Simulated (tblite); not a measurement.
## Run report: C6H9F3, molecular dynamics (part 1 of 2)

The run: molecular dynamics of C6H9F3, SMILES C=C(C)CCC(F)(F)F. Method and program: GFN2-xTB Langevin dynamics, gas phase (tblite 0.8.0).

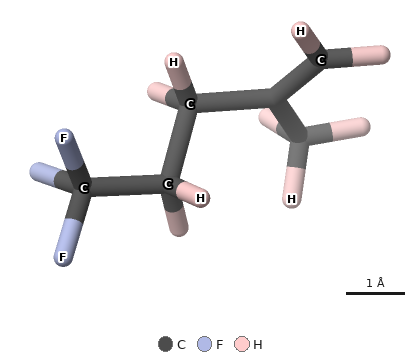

**Figure 1.** The input geometry (stick view, seen at a tilt). Bond lengths as drawn: C–C 1.32 to 1.53 Å, C–F 1.34 Å and C–H 1.08 to 1.09 Å.

Input file:
```
{"job": {"kind": "md", "xc": "GFN2-xTB", "basis": "xTB", "temperature": 300, "steps": 2000, "every": 50}, "charge": 0, "multiplicity": 1}
C     -1.739667     0.667371     1.512844
C     -1.244269     0.199674     0.379219
C     -1.967228     0.313391    -0.927406
C      0.093865    -0.491133     0.332046
C      1.165872     0.397609    -0.311638
C      2.511627    -0.294224    -0.297460
F      3.471809     0.455717    -0.865294
F      2.936691    -0.576228     0.943306
F      2.497390    -1.457830    -0.966915
H     -1.211809     0.574403     2.446828
H     -2.696080     1.159665     1.554390
H     -2.089694    -0.670800    -1.377283
H     -1.404335     0.929807    -1.626866
H     -2.947805     0.759746    -0.790212
H      0.010684    -1.415868    -0.244159
H      0.411141    -0.745617     1.344742
H      0.925732     0.617121    -1.352743
H      1.267317     1.336861     0.234945
```

The first line tells a small driver script what to run in tblite; the rest is the geometry in Å.

Command:
```bash
OMP_NUM_THREADS=1 python <driver script> task.json out
```

Log:
```
t/fs     T/K      E/eV
    0.0   254.5   -860.64841
   25.0   189.5   -860.24636
   50.0   207.8   -860.23230
   75.0   243.6   -860.29285
  100.0   241.1   -860.19407
  125.0   246.4   -860.29144
  150.0   178.7   -860.26953
  175.0   261.6   -860.17226
  200.0   261.0   -860.19218
  225.0   238.5   -860.07966
  250.0   312.9   -860.02483
  275.0   395.0   -860.03293
  300.0   396.5   -859.95706
  325.0   351.1   -859.97425
  350.0   222.9   -859.83594
  375.0   286.0   -860.11040
  400.0   222.1   -860.05500
  425.0   185.6   -860.01135
  450.0   268.7   -859.99911
  475.0   297.0   -860.07607
  500.0   207.1   -859.96621
  525.0   220.1   -859.83333
  550.0   262.7   -859.97310
  575.0   327.7   -859.91287
  600.0   270.3   -860.04564
  625.0   313.3   -859.93145
  650.0   334.9   -859.77109
  675.0   329.3   -859.92807
  700.0   406.3   -859.78995
  725.0   398.2   -859.66132
  750.0   325.3   -859.82472
  775.0   382.1   -859.95740
  800.0   315.3   -859.95819
  825.0   480.7   -860.08456
  850.0   429.7   -859.89211
  875.0   510.5   -859.87286
  900.0   367.0   -859.77694
  925.0   254.0   -859.82932
  950.0   298.5   -860.07015
  975.0   319.5   -859.98160
 1000.0   354.5   -859.91368
```

Trajectory as extended XYZ (Å, eV, eV/Å), 26 of the 41 frames kept, from step=0 to step=40:
```
18
Properties=species:S:1:pos:R:3:forces:R:3 step=0 time_fs=0.0 energy=-860.64841 temperature=254.5
C    -1.7397    0.6674    1.5128    0.0011   0.0049  -0.0003
C    -1.2443    0.1997    0.3792    0.0000  -0.0014   0.0023
C    -1.9672    0.3134   -0.9274    0.0027   0.0000  -0.0014
C     0.0939   -0.4911    0.3320    0.0015  -0.0024   0.0005
C     1.1659    0.3976   -0.3116    0.0028  -0.0021  -0.0012
C     2.5116   -0.2942   -0.2975    0.0026  -0.0014  -0.0006
F     3.4718    0.4557   -0.8653   -0.0021   0.0030   0.0013
F     2.9367   -0.5762    0.9433    0.0028   0.0025   0.0004
F     2.4974   -1.4578   -0.9669    0.0049  -0.0013  -0.0023
H    -1.2118    0.5744    2.4468   -0.0030   0.0024  -0.0038
H    -2.6961    1.1597    1.5544    0.0025   0.0007   0.0008
H    -2.0897   -0.6708   -1.3773   -0.0034  -0.0047  -0.0003
H    -1.4043    0.9298   -1.6269    0.0002   0.0069  -0.0042
H    -2.9478    0.7597   -0.7902   -0.0008   0.0004   0.0026
H     0.0107   -1.4159   -0.2442   -0.0025  -0.0021  -0.0016
H     0.4111   -0.7456    1.3447   -0.0002  -0.0010   0.0034
H     0.9257    0.6171   -1.3527   -0.0056  -0.0002  -0.0036
H     1.2673    1.3369    0.2349   -0.0035  -0.0040   0.0080
18
Properties=species:S:1:pos:R:3:forces:R:3 step=2 time_fs=50.0 energy=-860.23230 temperature=207.8
C    -1.9136    0.5161    1.6301    0.8998  -0.8819   0.6390
C    -1.2597    0.1873    0.5491    1.1278  -1.0233  -1.0267
C    -1.8386    0.3717   -0.8057    0.0150   1.0301  -0.1679
C     0.0963   -0.4922    0.5016    0.6744   1.2989   0.4781
C     1.1060    0.3241   -0.3371    0.3714   0.0819  -0.8931
C     2.4983   -0.2919   -0.4098    0.3842  -0.2292   0.2870
F     3.3852    0.5678   -0.9904   -0.5791  -0.6383  -0.2624
F     3.0459   -0.5171    0.7954   -0.2512   0.0876   0.3675
F     2.5669   -1.5047   -1.0068   -0.1099   0.7229  -0.2933
H    -1.5675    0.2864    2.6101    0.3176   0.1505   0.4196
H    -2.8953    0.8097    1.5396   -1.7518   0.9077   0.0381
H    -1.6612   -0.4736   -1.4505    0.2630  -0.0240  -0.2314
H    -1.4445    1.3190   -1.2187   -0.0412  -0.5839  -0.1975
H    -2.8936    0.5133   -0.7215   -0.7876   0.0508  -0.0415
H     0.0074   -1.4609    0.0050   -0.0012  -0.0741   0.5377
H     0.5152   -0.4935    1.5342   -0.3056  -0.6533  -0.6568
H     0.7780    0.5417   -1.3673   -0.0492  -0.7036   0.1078
H     1.3118    1.3210    0.0125   -0.1763   0.4811   0.8959
18
Properties=species:S:1:pos:R:3:forces:R:3 step=3 time_fs=75.0 energy=-860.29285 temperature=243.6
C    -1.8609    0.3839    1.7297   -0.6047   0.7513  -0.2968
C    -1.2040    0.1892    0.5989    0.0551  -0.6851  -0.0041
C    -1.8480    0.3570   -0.7554    0.4971  -1.1822   0.0278
C     0.1678   -0.4467    0.5404    0.3725   0.6540   0.9244
C     1.0922    0.2947   -0.3901    0.7863   0.2073  -0.8339
C     2.5062   -0.2767   -0.3845   -0.4748   0.3229  -0.4982
F     3.2718    0.5803   -1.1013    0.4468  -0.2125   0.4673
F     3.0710   -0.5130    0.8126   -0.1635   0.3649  -0.4931
F     2.5343   -1.4242   -1.0582    0.2439  -0.6182  -0.0615
H    -1.4745    0.2269    2.7123    0.3164  -0.1151   0.1375
H    -2.8485    0.8556    1.7049    0.3537  -0.3613   0.0103
H    -1.4183   -0.4349   -1.4212   -0.4095   0.9244   0.2756
H    -1.7221    1.3435   -1.1505    0.3891   0.4115  -0.3385
H    -2.9081    0.1898   -0.6972   -0.4459  -0.1119   0.1264
H     0.1140   -1.4663    0.1982   -0.2640  -0.5126  -0.1439
H     0.6944   -0.4621    1.5209   -0.6927   0.0257  -0.2518
H     0.7982    0.2989   -1.4457   -0.1933  -0.5898  -0.0091
H     1.2291    1.3473   -0.2369   -0.2125   0.7269   0.9617
18
Properties=species:S:1:pos:R:3:forces:R:3 step=5 time_fs=125.0 energy=-860.29144 temperature=246.4
C    -1.8346    0.2723    1.8267   -0.4164  -0.4832   0.7981
C    -1.1735    0.0094    0.7093   -1.1577   1.4976   0.0193
C    -1.9004    0.2666   -0.5890   -0.6702   0.3752   0.0325
C     0.2446   -0.4043    0.6309    0.5716  -0.4830  -0.7700
C     1.1314    0.4642   -0.3039   -0.8263  -0.3571  -1.0564
C     2.4657   -0.1621   -0.5516    0.9055  -1.6048   1.0395
F     3.3838    0.5262   -1.2504   -0.7854  -0.1740  -0.1291
F     3.0752   -0.4081    0.6404    0.1054   0.3374   0.1480
F     2.3820   -1.4294   -1.0561   -0.0730   0.7732  -0.5100
H    -1.4949    0.0219    2.8287    0.3539   0.2604  -0.3365
H    -2.8766    0.5987    1.8374    0.4320  -0.1531  -0.2742
H    -1.6644   -0.5099   -1.2746    0.5120  -0.5105  -0.8111
H    -1.6897    1.2532   -1.0421    0.0595  -0.5087   0.3104
H    -3.0000    0.1853   -0.4858    0.5641   0.2824   0.3252
H     0.2034   -1.4223    0.2267    0.3421  -0.0835  -0.0938
H     0.7202   -0.4569    1.5956    0.0186   0.0489   0.4786
H     0.6367    0.5952   -1.2860    0.1712  -0.0143   0.4033
H     1.3461    1.4219    0.1130   -0.1069   0.7971   0.4262
18
Properties=species:S:1:pos:R:3:forces:R:3 step=6 time_fs=150.0 energy=-860.26953 temperature=178.7
C    -1.7171    0.2158    1.8934   -0.5333   0.2443   0.6160
C    -1.1399    0.1270    0.7180   -0.9425  -0.7199  -1.2180
C    -1.9495    0.1057   -0.5714    1.4575   0.4615  -0.7291
C     0.2448   -0.3792    0.5266    0.1870   0.6983   0.0986
C     1.1747    0.5202   -0.3036   -0.2519   0.2761   0.6164
C     2.4851   -0.1610   -0.4530    0.2788  -0.8410  -0.8958
F     3.2786    0.4971   -1.3225    0.3792   0.1680   0.5479
F     3.1428   -0.4189    0.6815    0.0790   0.1891  -0.3640
F     2.2836   -1.3517   -1.0827    0.2399  -0.1484   0.3700
H    -1.1757    0.1102    2.8189    0.0369   0.0867  -0.0097
H    -2.7816    0.4136    1.9873    0.3319   0.0433   0.0021
H    -1.6415   -0.8302   -1.1416   -0.5071   1.3192   0.4583
H    -1.6649    1.0436   -1.1739   -0.6023  -1.4576   0.6174
H    -3.0083    0.0778   -0.3755   -0.1441   0.1453  -0.0809
H     0.1269   -1.3599    0.0865    0.3322  -0.2820  -0.2963
H     0.6884   -0.4865    1.4973    0.4250  -0.1894   0.5946
H     0.8682    0.6786   -1.3235   -0.5896   0.1108  -0.3521
H     1.3438    1.4897    0.1771   -0.1767  -0.1042   0.0246
18
Properties=species:S:1:pos:R:3:forces:R:3 step=8 time_fs=200.0 energy=-860.19218 temperature=261.0
C    -1.7301    0.3921    1.8771    2.1848  -0.5750   2.0971
C    -1.1280    0.0787    0.7421   -0.9837  -0.0277   0.2261
C    -1.9887    0.1224   -0.4848    0.1083  -1.3750   0.4454
C     0.2770   -0.4299    0.6711    0.0452   0.3344   0.5210
C     1.1479    0.4611   -0.2302    0.3733  -1.2787   0.1157
C     2.4956   -0.2188   -0.5568   -1.0658   1.7538   1.5055
F     3.2108    0.5174   -1.4019    0.3864   0.1142  -0.3501
F     3.2339   -0.4032    0.5450    0.4194   0.1222   0.3217
F     2.2981   -1.3883   -1.0535   -0.0850  -1.9137  -1.1940
H    -1.1401    0.2832    2.8630   -1.0319   0.3826  -1.5384
H    -2.7344    0.6973    1.9822   -0.5818   0.1849  -0.0415
H    -1.8554   -0.7268   -1.1431    0.1605  -0.5151   0.1004
H    -1.7484    0.9380   -1.0781    0.2124   1.8192  -0.9619
H    -3.0209    0.1348   -0.1722   -0.2440   0.2148  -0.1355
H     0.1952   -1.4849    0.4030    0.4401   0.0811  -0.3774
H     0.7299   -0.3548    1.6659   -0.1619  -0.3144   0.0343
H     0.6766    0.5768   -1.1849   -0.3139   0.4831  -0.5107
H     1.3086    1.3715    0.3204    0.1375   0.5092  -0.2578
18
Properties=species:S:1:pos:R:3:forces:R:3 step=10 time_fs=250.0 energy=-860.02483 temperature=312.9
C    -1.5897    0.5724    1.9608   -0.5204   1.2662  -1.2948
C    -1.1057    0.1824    0.7893   -0.2079  -0.2551  -0.1556
C    -1.8582    0.2960   -0.5153   -0.7962   0.1869  -1.1711
C     0.1976   -0.5135    0.7000    1.0468  -0.8243   0.5650
C     1.0603    0.2779   -0.2558    0.6137   1.0989   0.2744
C     2.4216   -0.3059   -0.5481   -0.2882   0.1947  -0.2595
F     3.0899    0.5320   -1.3559    0.0160  -0.1324  -0.9394
F     3.2210   -0.3751    0.4897    0.4204  -0.4869   1.3575
F     2.3749   -1.5422   -1.0876    0.0749   0.4302  -0.1291
H    -1.0032    0.5630    2.8678   -0.5163  -0.0861  -0.1231
H    -2.4904    1.1811    1.7902    0.2627  -0.4222   1.2148
H    -1.7600   -0.6521   -1.1091    0.0157   0.7856   0.5698
H    -1.5709    1.1483   -1.2534   -0.1790  -1.2220   1.5656
H    -2.9509    0.4264   -0.3146    0.8766  -0.0159  -0.1358
H     0.0832   -1.5795    0.4334    0.0238   0.3976  -0.2356
H     0.7583   -0.4946    1.6635   -0.6199  -0.1474  -0.2987
H     0.6006    0.4494   -1.2356   -0.0126   0.0771   0.3101
H     1.2618    1.2553    0.3016   -0.2099  -0.8449  -1.1147
18
Properties=species:S:1:pos:R:3:forces:R:3 step=11 time_fs=275.0 energy=-860.03293 temperature=395.0
C    -1.5573    0.7480    1.9086    3.3170  -1.5835   0.6179
C    -1.1747    0.1251    0.7927    0.4128   0.1738   1.1245
C    -2.0169    0.3325   -0.3842    0.9112  -1.1188  -3.1729
C     0.1590   -0.5842    0.6717    1.3248   0.7558  -0.5379
C     1.1138    0.2946   -0.2614   -1.2269  -0.6520   0.1963
C     2.4286   -0.3050   -0.5520    2.2026  -0.2750   0.2331
F     3.1411    0.5384   -1.4019   -0.5121  -0.8888   0.8276
F     3.2305   -0.4843    0.5639   -0.6822   0.3710  -0.9393
F     2.4244   -1.5097   -1.1395   -0.2085   0.3446  -0.0028
H    -0.8276    0.7003    2.7710   -1.4150   0.2595  -0.7711
H    -2.4567    1.2444    1.9274   -1.3944   0.9617   0.5117
H    -2.0990   -0.5811   -1.0622   -0.0684   0.7274   1.0271
H    -1.5197    1.0536   -1.0784   -0.3049  -0.1412   0.5238
H    -2.9879    0.7043   -0.1847   -0.7293   0.1795   0.3558
H     0.1576   -1.5593    0.1881   -0.6638  -0.0480  -0.2325
H     0.6670   -0.7964    1.6337   -0.4448   0.6380  -0.2404
H     0.6441    0.3594   -1.2438   -0.2274   0.0975  -0.0496
H     1.3309    1.3032    0.0631   -0.2908   0.1985   0.5288
18
Properties=species:S:1:pos:R:3:forces:R:3 step=13 time_fs=325.0 energy=-859.97425 temperature=351.1
C    -1.3167    0.7637    1.9654   -1.0875   1.7495   0.5659
C    -1.1316    0.3102    0.7363    0.3435  -1.8564   0.7715
C    -2.2020    0.1220   -0.2405   -1.4865   2.4127  -1.4303
C     0.1070   -0.5012    0.3796    0.9201  -0.1371   0.9973
C     1.1636    0.3497   -0.2752   -0.4616   3.1953  -0.1298
C     2.4714   -0.2470   -0.5281    0.8247  -2.5201  -0.7211
F     3.2642    0.4831   -1.3260   -0.1769  -0.2391   0.3231
F     3.1637   -0.5567    0.5826   -0.0363   0.2555  -0.2710
F     2.3055   -1.4925   -1.1718    0.4126   1.1484   0.3725
H    -0.5404    0.8349    2.7366   -0.4220  -0.1791  -0.5515
H    -2.2809    1.3453    2.2125    1.5803  -1.0882  -0.3462
H    -2.7687   -0.7651   -0.2339   -0.1013  -1.4482   0.5117
H    -1.8168    0.2269   -1.2412    0.4194  -0.1361  -0.5059
H    -3.0101    0.8991   -0.2225    0.6675  -0.1818   0.4938
H    -0.0207   -1.3860   -0.2400   -0.6775   0.0691  -0.0337
H     0.5892   -0.8406    1.3113   -0.3208  -0.1236  -0.0266
H     0.8313    0.7918   -1.2498    0.0391  -0.3362   0.6352
H     1.4106    1.2230    0.4097   -0.4369  -0.5847  -0.6549
18
Properties=species:S:1:pos:R:3:forces:R:3 step=14 time_fs=350.0 energy=-859.83594 temperature=222.9
C    -1.3045    0.7808    1.8990    1.8500  -1.0059  -1.0205
C    -1.1383    0.1509    0.7145   -0.6950   1.0743   1.2216
C    -2.2793    0.1623   -0.2693   -2.0674   0.0049  -1.4865
C     0.1841   -0.4142    0.3555    0.6044  -1.7942  -0.8194
C     1.1945    0.5210   -0.2446    1.2768   1.9517  -0.2670
C     2.4762   -0.2522   -0.4875    0.2643  -1.2599  -1.1588
F     3.3226    0.3975   -1.3390   -0.2672  -0.2156   1.1073
F     3.0853   -0.6235    0.6497    0.1765   0.6036  -0.4759
F     2.2946   -1.4741   -1.1466   -0.1766   1.1204   0.5322
H    -0.5093    0.8568    2.6654   -0.6594  -0.1836  -0.7329
H    -2.1910    1.2910    2.0726   -1.2613   0.5841   0.5481
H    -3.2064   -0.4963   -0.0678    1.7711   0.3192   0.2785
H    -2.0617   -0.0512   -1.3611    0.4191   0.0416   1.3797
H    -2.8109    1.1464   -0.3114    0.8240  -0.3281   0.2607
H     0.1109   -1.1207   -0.5049   -0.6278  -0.2066   0.8072
H     0.7263   -0.9507    1.1755   -0.8755   0.4051  -0.2463
H     0.8909    0.9430   -1.2194   -0.1086  -0.2437   0.3012
H     1.5097    1.4141    0.3730   -0.4474  -0.8671  -0.2291
18
Properties=species:S:1:pos:R:3:forces:R:3 step=16 time_fs=400.0 energy=-860.05500 temperature=222.1
C    -1.3025    0.6221    1.8908   -1.0582   0.0185  -0.8510
C    -1.1502    0.1839    0.6459    0.0850  -0.0155  -0.0525
C    -2.1347    0.2518   -0.4624    0.4205   0.6140  -0.1333
C     0.1290   -0.4916    0.2355    0.6122   2.1649  -0.0907
C     1.1863    0.5744   -0.2546    0.0397  -1.9740  -1.5920
C     2.4890   -0.2578   -0.4572   -1.8771   0.7155  -0.1709
F     3.4496    0.3587   -1.1174    0.2543   0.3319  -0.9967
F     3.0473   -0.5988    0.6626    0.4880  -0.8005   1.6684
F     2.1318   -1.3988   -1.1090    0.8231   0.3241  -0.1299
H    -0.5300    0.3882    2.5628    0.5592   0.1544   0.9235
H    -2.2044    1.1297    2.2536    0.6049  -0.3290  -0.2559
H    -3.1172    0.1234   -0.1273   -1.4517  -0.3711   0.6487
H    -1.8914   -0.4911   -1.1781    0.0130  -0.8076  -0.6411
H    -2.1573    1.1775   -1.0083    0.3599   0.7328  -0.0706
H     0.0322   -1.1554   -0.5915   -0.4643  -0.7236  -0.1897
H     0.5681   -0.9349    1.0937    0.3909  -0.7764   0.6693
H     0.9645    0.9513   -1.2621   -0.2914  -0.1178   0.1204
H     1.2505    1.4087    0.3728    0.4919   0.8596   1.1441
18
Properties=species:S:1:pos:R:3:forces:R:3 step=18 time_fs=450.0 energy=-859.99911 temperature=268.7
C    -1.3157    0.5898    1.8227    0.8232  -0.6841   0.7788
C    -1.0747    0.1688    0.5932   -2.7396   1.1096  -0.4173
C    -2.1933    0.4182   -0.4680    2.6249  -0.1531  -0.9518
C     0.1354   -0.5249    0.1895    1.2118  -0.3647  -0.3967
C     1.2355    0.4825   -0.2167   -0.9648   1.7571   1.6662
C     2.4764   -0.2806   -0.4957    0.1431   0.9954   2.0364
F     3.4600    0.3700   -1.1012    0.2303   0.0513  -0.1310
F     2.9512   -0.6404    0.7723    0.2500  -0.1264  -1.0933
F     2.2019   -1.3586   -1.1379    0.4132  -1.8624  -1.1726
H    -0.6069    0.3242    2.6391   -0.7396   0.5420  -0.6320
H    -2.2390    1.0818    2.0547    0.0767   0.1008   0.3025
H    -2.9194    1.1302   -0.1077   -0.0671  -0.1694  -0.1817
H    -2.5869   -0.5436   -0.7674   -0.5489  -0.1296   0.3774
H    -1.7059    0.7556   -1.4518   -0.6392   0.0988   1.3719
H    -0.0433   -1.0697   -0.7332   -0.1916  -0.6536   0.1956
H     0.5157   -1.1567    1.0175   -0.2025   0.1225  -0.5864
H     0.8210    1.1108   -1.0145    0.5817  -0.1671  -0.0044
H     1.4580    1.1380    0.6919   -0.2617  -0.4670  -1.1616
18
Properties=species:S:1:pos:R:3:forces:R:3 step=19 time_fs=475.0 energy=-860.07607 temperature=297.0
C    -1.3453    0.5784    1.8573   -0.4053  -0.2076  -0.5228
C    -1.1134    0.1906    0.6009   -3.4604   2.2363   0.8060
C    -2.1070    0.4576   -0.4965    0.8136   1.7152  -0.0784
C     0.0449   -0.4873    0.1678    2.6680  -1.7210  -0.6307
C     1.1850    0.4551   -0.2406   -0.9781   0.4143   0.1733
C     2.4379   -0.3015   -0.4256    1.3123  -0.0953  -0.7275
F     3.4060    0.4185   -1.0563   -0.2754   0.0313   0.0436
F     2.9836   -0.6557    0.7308    0.1127  -0.3266   0.5056
F     2.3310   -1.4279   -1.1628   -0.2358   0.2039   0.1720
H    -0.6036    0.2645    2.5318    0.6360  -0.0431   1.1185
H    -2.2214    1.0774    2.2999    0.6394  -0.3357  -0.7999
H    -2.6160    1.4177   -0.3850    0.0428  -0.0563   0.2165
H    -2.8330   -0.2848   -0.4680   -1.2607  -1.3511  -0.1778
H    -1.6240    0.4887   -1.4685    0.0196  -0.1837  -0.0814
H    -0.1236   -1.0396   -0.7424   -0.4415  -0.8538  -0.0541
H     0.4182   -1.1309    0.9824    0.0879  -0.0638  -0.3845
H     0.9474    1.0715   -1.1017   -0.0530  -0.2139  -0.3803
H     1.2453    1.1208    0.5843    0.7778   0.8510   0.8020
```

Run time: the tblite run behind this (18 atoms in its input) took 37 s on one thread (processor not recorded).
